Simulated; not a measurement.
**Ta wire along [110], 9 atoms a period: bands by functional and under strain**

What gap, if any, does the Ta wire along [110], 9 atoms a period have, and how does it change with the functional and under strain?

Program: an electronic-structure code. Level of theory: DFT PBE, plane waves, PAW; relaxation of a wire's period, in the first sound run; inputs show where later runs differ. Results are calculated unless marked as measured.

### Step 1. The starting structure

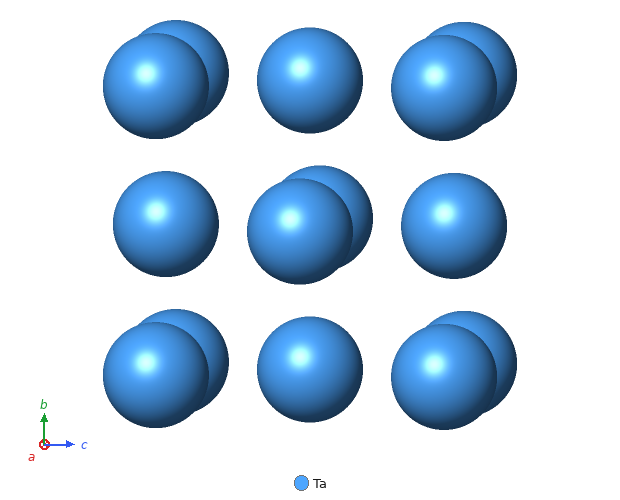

The cell as given, from the side, with the c axis across the page (tantalum blue). Some periodic images of atoms are drawn too.

The cell holds 9 atoms: 9 Ta. Its edges and angles: a = 10.120 Å, b = 11.495 Å, c = 4.695 Å, α = 90.0°, β = 90.0°, γ = 90.0°. Vacuum lies along a and b. The structure's axis is c.

### Step 2. The relaxed wire

Band widths follow the bond lengths, so the wire is relaxed first. The atoms and the third cell vector are free; the box across stays fixed as vacuum. A Fermi-Dirac smearing is set since the result may be a metal. The pressure printed is a third of the stress's trace over the whole box, vacuum included; only the stress along the axis is relaxed.

Contents of input.yaml:

```yaml
crystal:
  lattice:
    - [10.12, 0.0, 0.0]
    - [0.0, 11.495, 0.0]
    - [0.0, 0.0, 4.6951890271]
  atoms:
    - { symbol: Ta, position: [0.335968379, 0.295780774, 0.0] }
    - { symbol: Ta, position: [0.5, 0.500008222, 0.0] }
    - { symbol: Ta, position: [0.664031621, 0.295780774, 0.0] }
    - { symbol: Ta, position: [0.335968379, 0.500008222, 0.5] }
    - { symbol: Ta, position: [0.5, 0.295780774, 0.5] }
    - { symbol: Ta, position: [0.5, 0.70423567, 0.5] }
    - { symbol: Ta, position: [0.664031621, 0.500008222, 0.5] }
    - { symbol: Ta, position: [0.335968379, 0.70423567, 0.0] }
    - { symbol: Ta, position: [0.664031621, 0.70423567, 0.0] }
kpoints:
  mp_grid: { grid: [1, 1, 18] }
scf:
  occupations: { method: fermi_dirac, width: 0.05 }
hamiltonian:
  xc: pbe
relax:
  cell: { fix: [a, b, alpha, beta, gamma] }
  max_steps: 60
```

Started as:

```bash
$ dft run input.yaml --threads 8 --pin off --max-ram 16384MiB --backend cpu --events-out ev --progress --plain --runs-dir out
```

Numbers of over 12 decimals in the logs are rounded to 6 here.

The program printed:

```text
Engine: dft, x86_64-unknown-linux-gnu
Pseudopotentials: kind: paw
Pseudopotential: Ta, paw, valence charge 13, recommended cutoff 420 eV (normal), Ta.paw
Functional definition: PBE
  parameter kappa = 0.804
  parameter beta = 0.066725
  exchange = pbe_x(kappa = kappa, mu = beta*pi^2/3)
  correlation = pbe_c(beta = beta)
Crystal: 9 atoms, lattice volume = 546.189 Å³
Basis set: ecut = 420 eV, 10641 PW (Γ), exchange–correlation on 144×160×64 points (8 copies of the dense FFT grid, shifted against one another)
Bands: 71, of which v1, the nominal top of the filled ones, is band 59 counted from 1 (58 counted from 0)
Symmetry: 8 space group operations
Space group: Pmmm (ITA 47), of the structure as read, at distance tolerance 8.2e-5 Å
k-points: 10 of 18
Non-local potential: Ta, projectors of the file, l = 0: 3, l = 1: 2, l = 2: 2, l = 3: 1
PAW form: soft (Blöchl's): semilocal exchange-correlation on the pseudo side does not see the compensation charge
PAW one-centre angular grid: Ta, 590 points (default); XC on 64 Gauss nodes
Initial density: superposition of atomic densities (neutral atoms: chi_scale 0, normalization atom), corrected by the library's trained network
Initial wavefunctions: pseudopotential atomic-orbital guess
Functional: x = pbe(κ = 0.804, μ = 0.219515), c = pbe(β = 0.066725)
SCF iter   1: F=—  HF=-89370.344834 eV  |F-HF|=—  |Δ(HF+E_count)|=         —  Δρ=6.65e-3  dr2=6.56e-1  ethr=1.77e-3  ⟨swp⟩=11.6  Hψ=3350  notcnv=0
preconditioner: auto → LDOS  [metal: Δε(μ)=0.019 eV  Ē_g=2.641 eV  σ=0.050 eV  W_gap=0.09  n_scr=82 (ndim 8)  ℏωp=10.7 eV  f_vac=0.451  D(μ)=16.74/eV (n_scr^D=116)  β→1.0]
SCF iter   2: F=—  HF=-89370.256119 eV  |F-HF|=—  |Δ(HF+E_count)|=   8.87e-2  Δρ=2.84e-3  dr2=7.76e-2  ethr=5.61e-4  ⟨swp⟩=4.2  Hψ=1307  notcnv=0
SCF iter   3: F=—  HF=-89370.253430 eV  |F-HF|=—  |Δ(HF+E_count)|=   2.69e-3  Δρ=1.03e-3  dr2=2.81e-2  ethr=6.63e-5  ⟨swp⟩=3.0  Hψ=1375  notcnv=0
SCF iter   4: F=—  HF=-89370.251718 eV  |F-HF|=—  |Δ(HF+E_count)|=   1.71e-3  Δρ=4.73e-4  dr2=3.44e-3  ethr=2.40e-5  ⟨swp⟩=2.1  Hψ=1008  notcnv=0
SCF iter   5: F=—  HF=-89370.251469 eV  |F-HF|=—  |Δ(HF+E_count)|=   2.50e-4  Δρ=1.42e-4  dr2=4.37e-4  ethr=2.94e-6  ⟨swp⟩=2.0  Hψ=925  notcnv=0
SCF iter   6: F=—  HF=-89370.251490 eV  |F-HF|=—  |Δ(HF+E_count)|=   2.10e-5  Δρ=4.70e-5  dr2=2.82e-5  ethr=3.74e-7  ⟨swp⟩=2.0  Hψ=946  notcnv=0
SCF iter   7: F=—  HF=-89370.251807 eV  |F-HF|=—  |Δ(HF+E_count)|=   3.17e-4  Δρ=1.40e-5  dr2=3.54e-6  ethr=2.41e-8  ⟨swp⟩=2.1  Hψ=966  notcnv=0
SCF iter   8: F=—  HF=-89370.251808 eV  |F-HF|=—  |Δ(HF+E_count)|=   1.38e-6  Δρ=4.54e-6  dr2=4.19e-7  ethr=3.03e-9  ⟨swp⟩=2.5  Hψ=964  notcnv=0
SCF iter   9: F=-89370.251808 eV  HF=-89370.251808 eV  |F-HF|=1.61e-8  |Δ(HF+E_count)|=   9.11e-8  Δρ=1.53e-6  dr2=3.58e-8  ethr=8.55e-11  ⟨swp⟩=6.0  Hψ=2810  notcnv=0
SCF 1 converged in 9 iterations: F = -89370.251808 eV  dr2 = 3.58e-8
  greatest PAW one-centre occupation: 0.999 electrons in one spin orbital (limit 2), on the Ta atom at site 1 (counted from 0), in its partial waves of l = 0
relax step   1: F+E_penalty+E_count = -89370.25180837 eV  Δ(F+E_penalty+E_count) = +0.000e0 eV  max|allowed force component| = 2.839e0 eV/Å  Δτ_max = 0.0000 Å  P = -7.499 GPa  Ω = 546.189 Å³  fix = [a, b, alpha, beta, gamma]  reactions: a -7.667, b -5.788 GPa  (9 SCF iters, dr2 threshold 1.00e-7 eV, accepted)
Crystal: 9 atoms, lattice volume = 530.843 Å³
Basis set: ecut = 420 eV, 10417 PW (Γ), exchange–correlation on 144×160×64 points (8 copies of the dense FFT grid, shifted against one another)
Initial density: handed on by an earlier stage of this run
Initial wavefunctions: those handed on with the density
SCF iter   1: F=—  HF=-89373.899733 eV  |F-HF|=—  |Δ(HF+E_count)|=         —  Δρ=1.74e-2  dr2=6.85e0  ethr=3.10e-3  ⟨swp⟩=10.8  Hψ=3342  notcnv=0
preconditioner: auto → LDOS  [metal: Δε(μ)=0.013 eV  Ē_g=3.227 eV  σ=0.050 eV  W_gap=0.06  n_scr=82 (ndim 8)  ℏωp=10.8 eV  f_vac=0.493  D(μ)=10.03/eV (n_scr^D=52)  β→1.0]
SCF iter   2: F=—  HF=-89374.252303 eV  |F-HF|=—  |Δ(HF+E_count)|=   3.53e-1  Δρ=1.81e-2  dr2=1.10e1  ethr=3.10e-3  ⟨swp⟩=5.4  Hψ=1748  notcnv=0  defer=2
SCF iter   3: F=—  HF=-89373.128997 eV  |F-HF|=—  |Δ(HF+E_count)|=    1.12e0  Δρ=3.35e-3  dr2=2.15e-1  ethr=3.10e-3  ⟨swp⟩=3.0  Hψ=1153  notcnv=0  defer=1
SCF iter   4: F=—  HF=-89373.121206 eV  |F-HF|=—  |Δ(HF+E_count)|=   7.79e-3  Δρ=1.09e-3  dr2=1.14e-2  ethr=1.84e-4  ⟨swp⟩=3.6  Hψ=1268  notcnv=0
SCF iter   5: F=—  HF=-89373.121419 eV  |F-HF|=—  |Δ(HF+E_count)|=   2.13e-4  Δρ=3.70e-4  dr2=1.16e-3  ethr=9.77e-6  ⟨swp⟩=2.0  Hψ=1001  notcnv=0
SCF iter   6: F=—  HF=-89373.121928 eV  |F-HF|=—  |Δ(HF+E_count)|=   5.09e-4  Δρ=1.32e-4  dr2=1.58e-4  ethr=9.92e-7  ⟨swp⟩=3.1  Hψ=1369  notcnv=0
SCF iter   7: F=—  HF=-89373.122271 eV  |F-HF|=—  |Δ(HF+E_count)|=   3.43e-4  Δρ=4.19e-5  dr2=2.00e-5  ethr=1.35e-7  ⟨swp⟩=2.0  Hψ=1190  notcnv=0
SCF iter   8: F=—  HF=-89373.122276 eV  |F-HF|=—  |Δ(HF+E_count)|=   5.25e-6  Δρ=1.67e-5  dr2=3.11e-6  ethr=1.71e-8  ⟨swp⟩=3.4  Hψ=1483  notcnv=0
SCF iter   9: F=-89373.122276 eV  HF=-89373.122276 eV  |F-HF|=7.89e-8  |Δ(HF+E_count)|=   3.09e-7  Δρ=5.95e-6  dr2=5.90e-7  ethr=7.69e-10  ⟨swp⟩=6.0  Hψ=2745  notcnv=0
SCF 2 converged in 9 iterations: F = -89373.122276 eV  dr2 = 5.90e-7
  greatest PAW one-centre occupation: 1.000 electrons in one spin orbital (limit 2), on the Ta atom at site 1 (counted from 0), in its partial waves of l = 0
relax step   2: F+E_penalty+E_count = -89373.12227604 eV  Δ(F+E_penalty+E_count) = -2.870e0 eV  max|allowed force component| = 1.382e0 eV/Å  Δτ_max = 0.1954 Å  P = -2.231 GPa  Ω = 530.843 Å³  energy of the carried Pulay correction = +1.384e-3 eV  fix = [a, b, alpha, beta, gamma]  reactions: a -2.948, b -1.456 GPa  (9 SCF iters, dr2 threshold 9.00e-7 eV, accepted)
Crystal: 9 atoms, lattice volume = 532.544 Å³
Basis set: ecut = 420 eV, 10441 PW (Γ), exchange–correlation on 144×160×64 points (8 copies of the dense FFT grid, shifted against one another)
iter 1 solved again at ethr=1.62e-3 eV; its pass at ethr=3.10e-3 eV (dr2=1.90e0 eV) is discarded
SCF iter   1: F=—  HF=-89373.584274 eV  |F-HF|=—  |Δ(HF+E_count)|=         —  Δρ=1.30e-2  dr2=1.93e0  ethr=1.62e-3  ⟨swp⟩=1.1  Hψ=3911  notcnv=0
preconditioner: auto → LDOS  [metal: Δε(μ)=0.095 eV  Ē_g=3.384 eV  σ=0.050 eV  W_gap=0.38  n_scr=82 (ndim 8)  ℏωp=10.8 eV  f_vac=0.514  D(μ)=8.40/eV (n_scr^D=44)  β→1.0]
SCF iter   2: F=—  HF=-89373.523374 eV  |F-HF|=—  |Δ(HF+E_count)|=   6.09e-2  Δρ=7.76e-3  dr2=1.55e0  ethr=1.62e-3  ⟨swp⟩=4.7  Hψ=1389  notcnv=0
[...]
SCF 3 converged in 8 iterations: F = -89373.318232 eV  dr2 = 6.99e-7
relax step   3: F+E_penalty+E_count = -89373.31823176 eV  Δ(F+E_penalty+E_count) = -1.960e-1 eV  max|allowed force component| = 1.706e0 eV/Å  Δτ_max = 0.1995 Å  P = +2.035 GPa  Ω = 532.544 Å³  energy of the carried Pulay correction = +1.229e-3 eV  fix = [a, b, alpha, beta, gamma]  reactions: a +2.884, b +0.749 GPa  (8 SCF iters, dr2 threshold 9.00e-7 eV, accepted)
[...]
relax step   4: F+E_penalty+E_count = -89373.49810978 eV  Δ(F+E_penalty+E_count) = -1.799e-1 eV  max|allowed force component| = 5.258e-1 eV/Å  Δτ_max = 0.1037 Å  P = -0.148 GPa  Ω = 530.233 Å³  energy of the carried Pulay correction = +1.440e-3 eV  fix = [a, b, alpha, beta, gamma]  reactions: a -1.277, b +0.356 GPa  (9 SCF iters, dr2 threshold 9.00e-7 eV, accepted)
[...]
relax step   5: F+E_penalty+E_count = -89373.57653393 eV  Δ(F+E_penalty+E_count) = -7.842e-2 eV  max|allowed force component| = 2.030e-1 eV/Å  Δτ_max = 0.0513 Å  P = -0.095 GPa  Ω = 535.120 Å³  energy of the carried Pulay correction = +9.944e-4 eV  fix = [a, b, alpha, beta, gamma]  reactions: a -0.355, b -0.222 GPa  (8 SCF iters, dr2 threshold 9.00e-7 eV, accepted)
[...]
relax step   6: F+E_penalty+E_count = -89373.57479383 eV  Δ(F+E_penalty+E_count) = +1.740e-3 eV  max|allowed force component| = 3.041e-1 eV/Å  Δτ_max = 0.0470 Å  P = -0.014 GPa  Ω = 538.217 Å³  energy of the carried Pulay correction = +7.141e-4 eV  fix = [a, b, alpha, beta, gamma]  (7 SCF iters, dr2 threshold 9.00e-7 eV, rejected (line search))
[...]
relax step   7: F+E_penalty+E_count = -89373.58933157 eV  Δ(F+E_penalty+E_count) = -1.280e-2 eV  max|allowed force component| = 4.399e-2 eV/Å  Δτ_max = 0.0227 Å  P = -0.084 GPa  Ω = 537.314 Å³  energy of the carried Pulay correction = +7.957e-4 eV  fix = [a, b, alpha, beta, gamma]  reactions: a -0.152, b -0.216 GPa  (11 SCF iters, accepted)
[...]
relax step   8: F+E_penalty+E_count = -89373.59010384 eV  Δ(F+E_penalty+E_count) = -7.723e-4 eV  max|allowed force component| = 1.733e-2 eV/Å  Δτ_max = 0.0040 Å  P = -0.085 GPa  Ω = 538.046 Å³  energy of the carried Pulay correction = +7.295e-4 eV  fix = [a, b, alpha, beta, gamma]  reactions: a -0.107, b -0.204 GPa  (6 SCF iters, dr2 threshold 1.21e-7 eV, accepted)
[...]
relax step   9: F+E_penalty+E_count = -89373.59035673 eV  Δ(F+E_penalty+E_count) = -2.529e-4 eV  max|allowed force component| = 7.625e-3 eV/Å  Δτ_max = 0.0043 Å  P = -0.073 GPa  Ω = 538.640 Å³  energy of the carried Pulay correction = +6.760e-4 eV  fix = [a, b, alpha, beta, gamma]  reactions: a -0.091, b -0.141 GPa  (7 SCF iters, dr2 threshold 1.88e-8 eV, accepted)
Initial wavefunctions: pseudopotential atomic-orbital guess (no wavefunctions were taken with the density)
iter 1 solved again at ethr=5.79e-7 eV; its pass at ethr=3.10e-3 eV (dr2=6.77e-4 eV) is discarded
SCF iter   1: F=—  HF=-89373.589303 eV  |F-HF|=—  |Δ(HF+E_count)|=         —  Δρ=1.68e-5  dr2=1.80e-7  ethr=5.79e-7  ⟨swp⟩=4.4  Hψ=5320  notcnv=0
eigensolver tolerance schedule: the retry pair's looser diagonalisation over-reported the residual by 3755.98 of it (diagonalisation noise at 2.35 of the residual, at the tolerance the schedule requests for it); recorded, not acted on — ethr = c·dr2/N_el stays at c = 1.0e-1
preconditioner: auto → LDOS  [metal: Δε(μ)=0.047 eV  Ē_g=3.154 eV  σ=0.050 eV  W_gap=0.23  n_scr=82 (ndim 8)  ℏωp=10.7 eV  f_vac=0.501  D(μ)=10.56/eV (n_scr^D=66)  β→1.0]
SCF iter   2: F=—  HF=-89373.589639 eV  |F-HF|=—  |Δ(HF+E_count)|=   3.36e-4  Δρ=1.44e-6  dr2=2.90e-8  ethr=1.54e-10  ⟨swp⟩=4.3  Hψ=1806  notcnv=0
SCF iter   3: F=—  HF=-89373.589639 eV  |F-HF|=—  |Δ(HF+E_count)|=  6.11e-10  Δρ=7.33e-7  dr2=1.36e-8  ethr=2.48e-11  ⟨swp⟩=2.6  Hψ=1333  notcnv=0
SCF iter   4: F=—  HF=-89373.589639 eV  |F-HF|=—  |Δ(HF+E_count)|=   1.72e-9  Δρ=2.24e-7  dr2=8.10e-10  ethr=1.16e-11  ⟨swp⟩=2.0  Hψ=926  notcnv=0
SCF iter   5: F=—  HF=-89373.589639 eV  |F-HF|=—  |Δ(HF+E_count)|=  1.46e-11  Δρ=7.59e-8  dr2=1.76e-10  ethr=1.00e-12  ⟨swp⟩=2.0  Hψ=926  notcnv=0
SCF iter   6: F=-89373.589639 eV  HF=-89373.589639 eV  |F-HF|=1.02e-10  |Δ(HF+E_count)|=  1.46e-11  Δρ=4.70e-8  dr2=5.67e-11  ethr=1.00e-12  ⟨swp⟩=5.6  Hψ=2640  notcnv=0
SCF 10 converged in 6 iterations: F = -89373.589639 eV  dr2 = 5.67e-11
relax step  10: F+E_penalty+E_count = -89373.58963870 eV  Δ(F+E_penalty+E_count) = +7.180e-4 eV  max|allowed force component| = 7.685e-3 eV/Å  Δτ_max = 0.0000 Å  P = -0.072 GPa  Ω = 538.640 Å³  fix = [a, b, alpha, beta, gamma]  reactions: a -0.088, b -0.140 GPa  stress off target by 1.07e-2 GPa on what of the cell is left free  SCF on the basis re-selected at this cell (its energy is not comparable with the rows above)  (6 SCF iters)
basis re-selected at this cell: Δ(F+E_penalty+E_count) = +7.180e-4 eV, ΔP = +0.001 GPa vs the last step (what re-selecting the basis moved, of the pressure what is left beyond the Pulay correction that the steps carried, after the strain that the cell walked since its last selection, with what the two solves' SCF thresholds leave and, on support functions, any second-order correction that the steps lacked; it is no m [...]
SCF converged after 6 iterations
Free energy (F): -89373.589639 eV
Harris-Foulkes:  -89373.589639 eV  (|F-HF|=1.02e-10)
Internal energy: -89373.502722 eV  (E = F + TS)
E sigma→0 (E₀):  -89373.546181 eV
Entropy (-TS):   -0.086916 eV (-9.657 meV/atom)
Fermi energy:    3.419854 eV
--- Per-component energies (eV) ---
  E_band       = -2757.546018
  E_kinetic    = 3279.237010
  E_local      = -32034.174937  (includes V_loc(G=0)·N_el)
  E_nonlocal   = 146.490070
  E_hartree    = 14340.614839
  E_xc         = -1950.095905
  E_vxc        = -1814.847222  (∫ρ·V_xc dr)
  E_paw        = -75570.343305  (= ΣΔE_a)
  E_vpaw       = -1015.482099  (= ΣTr[D̂ρ^β])
  E_aug_tail   = 0.001366  (compensation charges beyond the density's cutoff)
  E_ewald      = 2414.768140
  E_smearing   = -0.086916  (= −TS)
  E_closure    = 0.000000  (closes the sum)
  Σ components = -89373.589639   (vs F -89373.589639, Δ=0.00e0)
--- Forces (eV/Å), atoms counted from 1 ---
  atom   1  Ta    -0.00310160     0.00125519     0.00000000
  atom   2  Ta     0.00000000     0.00000000     0.00000000
  atom   3  Ta     0.00310160     0.00125519     0.00000000
  atom   4  Ta    -0.00768509     0.00000000     0.00000000
  atom   5  Ta     0.00000000     0.00189230     0.00000000
  atom   6  Ta     0.00000000    -0.00189230     0.00000000
  atom   7  Ta     0.00768509     0.00000000     0.00000000
  atom   8  Ta    -0.00310160    -0.00125519     0.00000000
  atom   9  Ta     0.00310160    -0.00125519     0.00000000
  max |Σ_I F_I| component: 6.51e-19 eV/Å
--- Stress (GPa, compression-positive) ---
       -0.088435       0.000000       0.000000
        0.000000      -0.139506       0.000000
        0.000000       0.000000       0.010710
  P = ⅓ Tr σ = -0.0724 GPa (-0.724 kbar)
--- Relaxed structure (9 steps of the walk, 8 accepted, 1 SCFs on fresh bases) ---
  F+E_penalty+E_count = -89373.58963870 eV   max|allowed force component| = 7.685e-3 eV/Å   (the final SCF, on the basis selected at the relaxed cell)
  cell:  # Å, volume = 538.6398 Å³
    - [10.12, 0.0, 0.0]
    - [0.0, 11.495, 0.0]
    - [0.0, 0.0, 4.630298]
  atoms:
    - { symbol: Ta, position: [0.367190, 0.300101, 0.0] }
    - { symbol: Ta, position: [0.5, 0.500008222, 0.0] }
    - { symbol: Ta, position: [0.632810, 0.300101, 0.0] }
    - { symbol: Ta, position: [0.350730, 0.500008222, 0.500000] }
    - { symbol: Ta, position: [0.5, 0.307734, 0.500000] }
    - { symbol: Ta, position: [0.5, 0.692283, 0.500000] }
    - { symbol: Ta, position: [0.649270, 0.500008222, 0.500000] }
    - { symbol: Ta, position: [0.367190, 0.699915, 0.0] }
    - { symbol: Ta, position: [0.632810, 0.699915, 0.0] }
```

Run time: 22 s. Hardware: 8 threads of Intel Xeon Platinum 8559C (Emerald Rapids), shared host; peak memory 2 GiB; 2.6 min of CPU time.

Relaxation path:

| step | energy less that of the first step (eV) | largest force component (eV/Å) | pressure (GPa) | volume (Å³) |
| --- | --- | --- | --- | --- |
| 1 | 0.0000 | 2.8394 | -7.50 | 546.19 |
| 2 | -2.8705 | 1.3819 | -2.23 | 530.84 |
| 3 | -3.0664 | 1.7062 | 2.04 | 532.54 |
| 4 | -3.2463 | 0.5258 | -0.15 | 530.23 |
| 5 | -3.3247 | 0.2030 | -0.09 | 535.12 |
| 6 | -3.3230 | 0.3041 | -0.01 | 538.22 |
| 7 | -3.3375 | 0.0440 | -0.08 | 537.31 |
| 8 | -3.3383 | 0.0173 | -0.09 | 538.05 |
| 9 | -3.3385 | 0.0076 | -0.07 | 538.64 |
| 10* | -3.3378 | 0.0077 | -0.07 | 538.64 |

Relaxation steps marked * repeat the geometry before them on a plane-wave basis chosen anew for their cell, so energy and pressure can jump there. Relaxation step 6 was tried and not accepted.

Forces are held to the 8 operations that the run works with; a distortion that breaks them can't arise in this run.

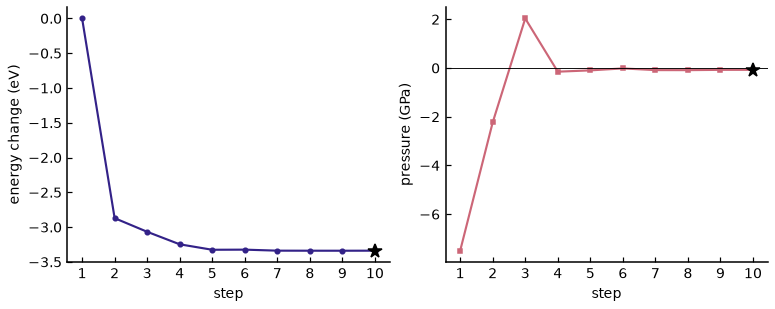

Energy and pressure along the relaxation. Stars mark steps on a basis chosen anew.

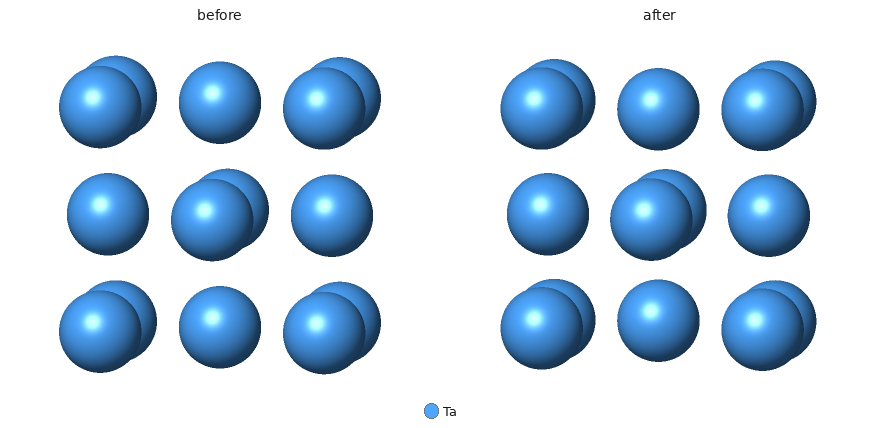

The structure before and after the relaxation, drawn at the same scale.

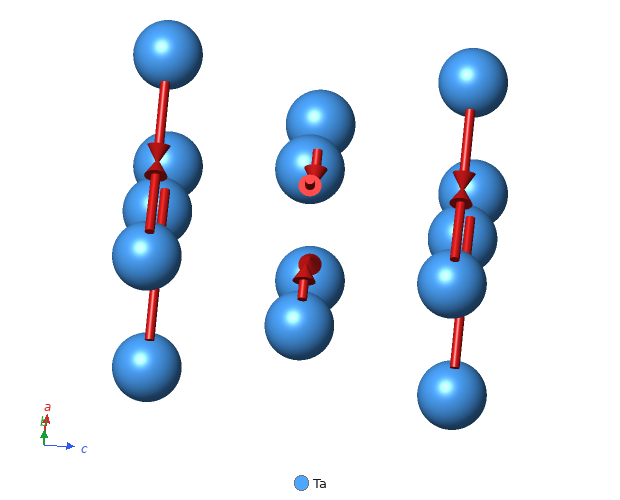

Displacements in the relaxation, exaggerated, measured against the changing cell; the longest in the cell stands for 0.32 Å. Some periodic images of atoms are drawn too.

| cell as run | before | after | change |
| --- | --- | --- | --- |
| c (Å) | 4.695 | 4.630 | -1.4 % |

The atoms that moved most (Å, along periodic axes as changes of fractional coordinates times the final cell, across vacuum about the mean position):

| atom | dx | dy | dz | length |
| --- | --- | --- | --- | --- |
| Ta3 | -0.316 | 0.050 | 0.000 | 0.320 |
| Ta1 | 0.316 | 0.050 | 0.000 | 0.320 |
| Ta9 | -0.316 | -0.050 | 0.000 | 0.320 |
| Ta8 | 0.316 | -0.050 | 0.000 | 0.320 |
| Ta7 | -0.149 | 0.000 | 0.000 | 0.149 |
| Ta4 | 0.149 | 0.000 | 0.000 | 0.149 |
| Ta5 | 0.000 | 0.137 | 0.000 | 0.137 |
| Ta6 | 0.000 | -0.137 | 0.000 | 0.137 |

Numbers from this step:

- energy at zero smearing: -89373.5462 eV
- cell length along the wire: 4.630 Å

The cell's length comes to 4.630 Å with spin left out.

(Continued in part 2 of 4.)

[Logs are printed without paths, hosts, clocks, repeated set-up lines and the standing remarks that a program may print on its own settings, such as how far it seeks lower states.]

[Hosts, paths, dates, database ids (printed as entryN), source tags and the programs' standing remarks are cut or masked in the printed files.]
